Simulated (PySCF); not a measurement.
## Electronic structure of C₃H₅F₅Si (SMILES FC(F)(F)C(F)(F)C[SiH3]) in real space

The calculation's input:

```
{"job": {"kind": "nmr", "xc": "PBE0", "basis": "pcSseg-1"}, "charge": 0, "multiplicity": 1}
F     -2.219632     1.003775    -1.022325
C     -1.993285     0.433708     0.165941
F     -1.956048     1.416620     1.071781
F     -3.040876    -0.334437     0.448973
C     -0.652887    -0.347001     0.149654
F     -0.521084    -0.945807     1.362623
F     -0.792073    -1.362615    -0.742861
C      0.531492     0.519085    -0.173648
Si     2.152866    -0.511503    -0.171966
H      0.357011     0.975015    -1.147214
H      0.575429     1.315779     0.567531
H      2.332236    -1.062553     1.167536
H      3.201977     0.449314    -0.509139
H      2.024196    -1.549852    -1.189051
```

Launched as:

```sh
OMP_NUM_THREADS=1 python probes_run.py task.json out
```

Geometry: GFN2-xTB.

Level of theory: PBE0/pcSseg-1, SCF density, gas phase, non-relativistic in PySCF.

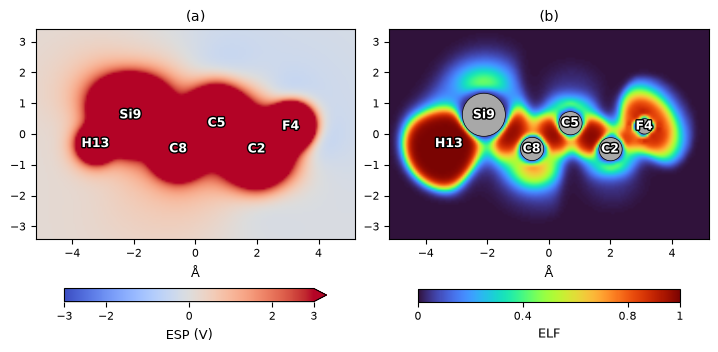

Figure 1. (a) electrostatic potential; (b) electron localisation function on the plane of atoms F4, C2 and C5. Grey discs cover the atomic cores in the ELF map.

**What do the fields say about this system?**

- The plane passes through C, F, Si and H nuclei.
- C–F (1.33 Å): the ELF peaks at about 0.85 between the atoms; a polar covalent bond.
- C–C (1.50 Å): the ELF peaks at about 0.95 between the atoms; localised, covalent bonding.
- C–Si (1.92 Å): the ELF peaks at about 0.95 between the atoms: a shared electron pair.
- C–C (1.55 Å): the ELF peaks at about 1 between the atoms; localised, covalent bonding.
- Si–H (1.46 Å): the ELF climbs to about 1 towards the hydrogen, as it does in any bond to H.
- The ELF also peaks beside F4, away from the bonds: lone-pair regions.
- In this plane, outside the dense part of the molecule, the potential is most negative (−0.5 V) near F4.

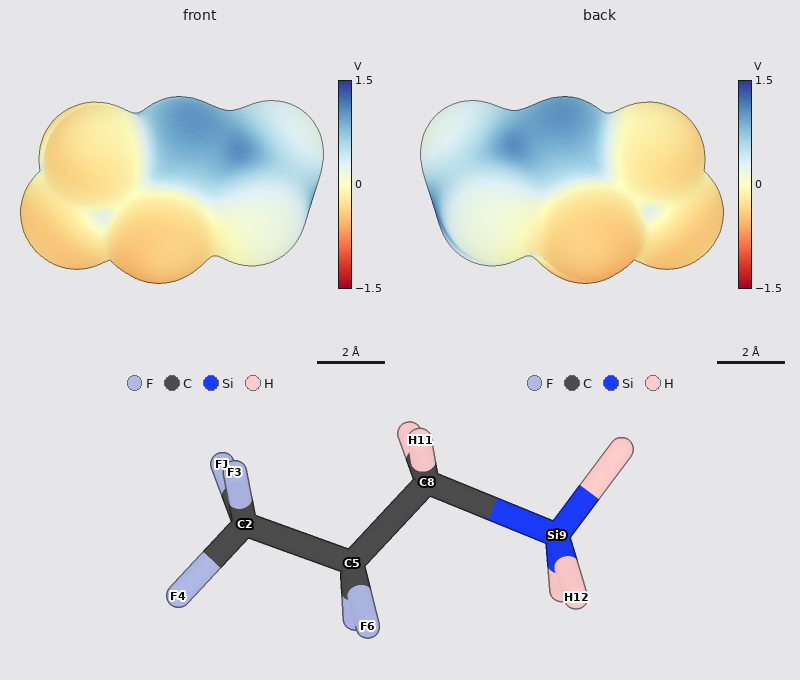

Figure 2. The molecular electrostatic potential painted on the density surface at 0.001 e/bohr³, seen from the front and from behind; red is negative and blue positive. The bare structure is drawn below in the same view.

**Where is the surface potential most negative and most positive?**

The most negative region (about −0.6 V) lies over F6 and F7, the most positive (about +1.1 V) over Si9, H10 and H11.

**What dipole moment does the calculation give?**

Its dipole moment is 2.35 D.

Timing: the PBE0/pcSseg-1 NMR shielding run behind this (14 atoms in its input) needed 92 s on one thread (processor not recorded).
